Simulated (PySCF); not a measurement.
## AsH₃: excited-state calculation

- system: AsH₃ (arsine), SMILES [AsH3]
- method: TDDFT wB97X-D/def2-SVPD, vertical, gas phase, core orbitals frozen in the response (PySCF 2.14.0)

The geometry comes from this level: PBE0-D3(BJ)/def2-SVP.

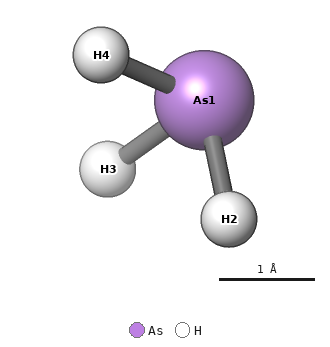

*The structure as given in the input (ball-and-stick view, seen at a tilt; atoms are numbered from 1 in the order of the input).*

Bond lengths as drawn: As–H 1.53 Å.

### Input
```
{"job": {"kind": "uv", "xc": "wB97X-D", "basis": "def2-SVPD", "ip": true}, "charge": 0, "multiplicity": 1}
As     0.048499    -0.029665     0.648231
H     -0.140851     1.243620    -0.169535
H     -0.965981    -0.789434    -0.199980
H      1.206881    -0.486901    -0.231971
```

The first line tells a small driver script what to run in PySCF; the rest is the geometry in Å.

Machine: 1 CPU thread, shared host.

Command:
```bash
OMP_NUM_THREADS=1 python <driver script> task.json out
```

### The program's output
```
coarse grid: 14752 points
cycle   1  E = -2237.4440252792  dE = -9.738e-01  |g| = 1.770e-01  |ddm| = 1.836e+00
cycle   2  E = -2237.4484761400  dE = -4.451e-03  |g| = 1.189e-01  |ddm| = 3.112e-01
cycle   3  E = -2237.4497114272  dE = -1.235e-03  |g| = 1.357e-02  |ddm| = 1.263e-01
cycle   4  E = -2237.4497777507  dE = -6.632e-05  |g| = 4.494e-03  |ddm| = 4.341e-02
cycle   5  E = -2237.4497881792  dE = -1.043e-05  |g| = 6.984e-04  |ddm| = 1.041e-02
cycle   6  E = -2237.4497885853  dE = -4.061e-07  |g| = 1.372e-04  |ddm| = 3.012e-03
final grid: 29192 points
cycle   7  E = -2237.4499757945  dE = -2.031e-07  |g| = 3.829e-04  |ddm| = 3.568e-03
cycle   8  E = -2237.4499758034  dE = -8.854e-09  |g| = 3.211e-04  |ddm| = 9.766e-04
cycle   9  E = -2237.4499758119  dE = -8.479e-09  |g| = 1.558e-05  |ddm| = 3.560e-04
cycle  10  E = -2237.4499758121  dE = -1.937e-10  |g| = 4.480e-06  |ddm| = 8.995e-05
```

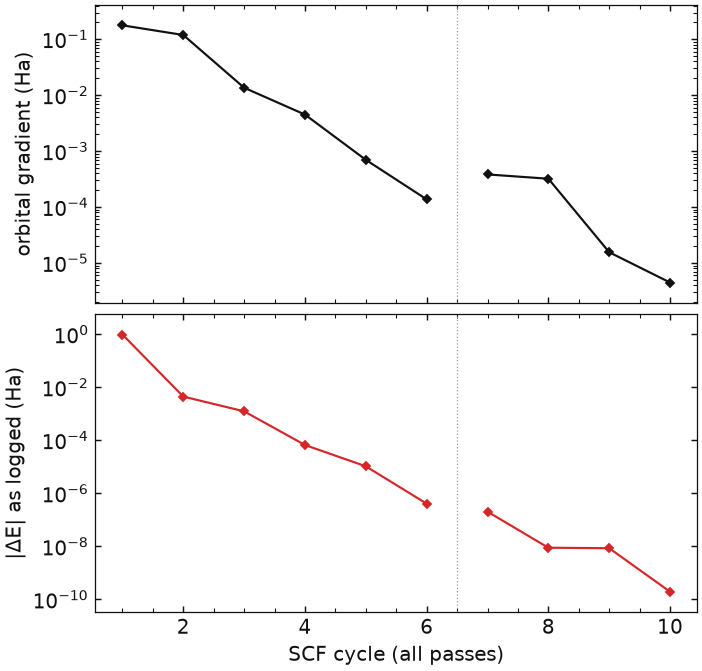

*Convergence of the self-consistent field: orbital gradient and size of the energy change against the SCF cycle. The dotted line marks the change from a coarse to the final integration grid.*

The first 6 cycles use a coarse grid, the final grid takes over at cycle 7, and the field converges after 10 cycles in all.

```
converged SCF energy = -2237.4499758121

Static polarisability (au): isotropic 35.048, principal 34.728 34.734 35.683

Singlet excitations
state   eV       nm        f      main configurations
  1   7.0125    176.8   0.17367   H->L 0.99
  2   7.1990    172.2   0.07810   H->L+1 0.53, H->L+2 0.41
  3   7.1996    172.2   0.07811   H->L+2 0.53, H->L+1 0.41
  4   9.1356    135.7   0.00000   H-1->L+2 0.49, H-2->L+1 0.49
  5   9.4870    130.7   0.08050   H-1->L 0.26, H-2->L 0.25, H->L+5 0.14
  6   9.4871    130.7   0.08019   H-2->L 0.26, H-1->L 0.25, H->L+4 0.14
  7   9.5805    129.4   0.02423   H->L+4 0.54, H-2->L 0.37
  8   9.5810    129.4   0.02445   H->L+5 0.54, H-1->L 0.37
  9   9.6773    128.1   0.05239   H->L+3 0.73, H-2->L+2 0.13, H-1->L+1 0.13
 10  10.1479    122.2   0.51420   H-2->L+1 0.28, H-1->L+2 0.28, H->L+5 0.09

Triplet excitations (Tamm-Dancoff, eV): 6.0350 6.0353 6.8005 8.2291
Vertical ionisation energy (delta-SCF) = 10.4773 eV
```

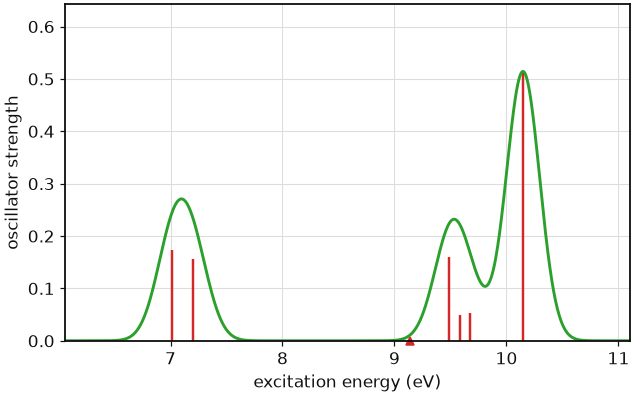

*Computed excitations as sticks (degenerate states added up, dark ones marked on the axis), with a Gaussian envelope of 0.35 eV full width at half maximum, scaled to the tallest.*

Of the 10 states the lowest lies at 7.01 eV (f = 0.174); the strongest line is at 10.15 eV, or 122 nm (f = 0.514).

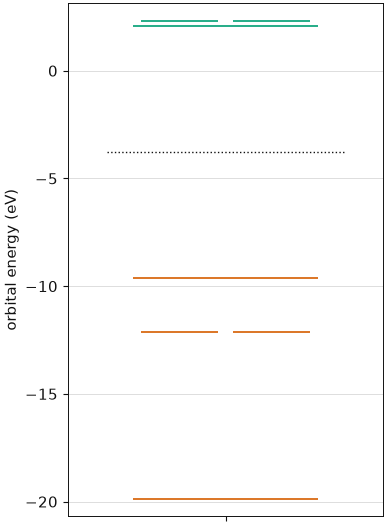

*Orbital energies near the frontier; the dotted line parts filled from empty levels, and levels within 0.02 eV of each other stand side by side.*

Highest filled −9.63 eV, lowest empty 2.06 eV, 11.69 eV apart.

### Summary

| quantity | value |
| --- | --- |
| outcome | converged |
| total energy | −2237.449976 hartree |
| HOMO | −9.63 eV |
| LUMO | 2.06 eV |
| dipole moment | 0.33 D |
| mean polarisability | 35.05 a.u. |
| vertical ionisation energy | 10.48 eV |
| lowest singlet excitation | 7.01 eV |
| wall time | 2.8 s |
| peak memory | 0.29 GiB |

### Notes

Spin–orbit coupling is left out, which matters for the heavy atoms.

Hardware used: one thread of Arm Neoverse V1. The machine was shared with other jobs.
